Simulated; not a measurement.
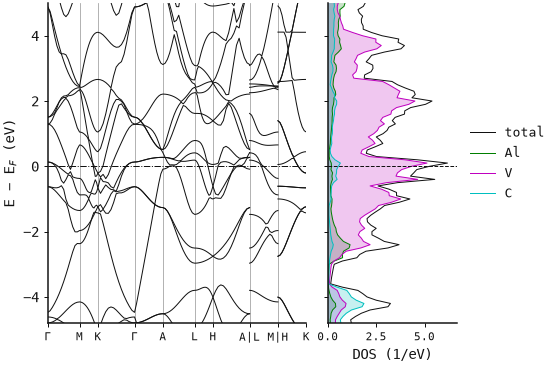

Band structure and density of states. Energies are counted from the Fermi level. The partial curves are projected on Löwdin-orthogonalised atomic shells.

What lattice type does the k path imply?

A hexagonal (primitive) lattice: the path Γ–M–K–Γ–A–L–H–A|L–M|H–K runs through the special points of its Brillouin zone.

System: AlV2C, space group P6/mmm, 4 atoms in the cell.

```xyz
4
Lattice="3.9640 0.0000 0.0000 -1.9820 3.4329 0.0000 0.0000 0.0000 3.8440" Properties=species:S:1:pos:R:3 pbc="T T T"
Al    0.0000    0.0000    1.9220
V     0.0000    2.2886    0.0000
V     1.9820    1.1443    0.0000
C     0.0000    0.0000    0.0000
```

Method: DFT PBE, scalar-relativistic, plane waves, PAW, no spin polarisation, 12×12×12 k mesh, Gaussian smearing of 0.1 eV.

Metal, semiconductor or insulator?

A metal: bands cross the Fermi level along this path.

What is the density of states at the Fermi level?

The density of states at the Fermi level isn't well fixed here: it changes fast, and within 0.3 eV it runs from 2.5 to 6.2 per eV and cell.

Which levels at K lie nearest to the Fermi level?

At K the nearest levels lie 0.21 eV below and 0.45 eV above the Fermi level.

The run has no spin polarisation, so a magnetic state may lie lower. The structure is an invented one, so it need not be a known or stable phase.

Cost: the PBE single point behind this (4 atoms in its input) took 70 s (wall time) on one thread of AMD EPYC 7R43 (Zen 3), with a peak memory of 0.51 GiB. The command was `dft run input.yaml --threads 1 --pin off --max-ram 2560MiB --backend cpu --events-out ev --progress --plain --runs-dir out`. The host was shared with other jobs. The program was a development build.
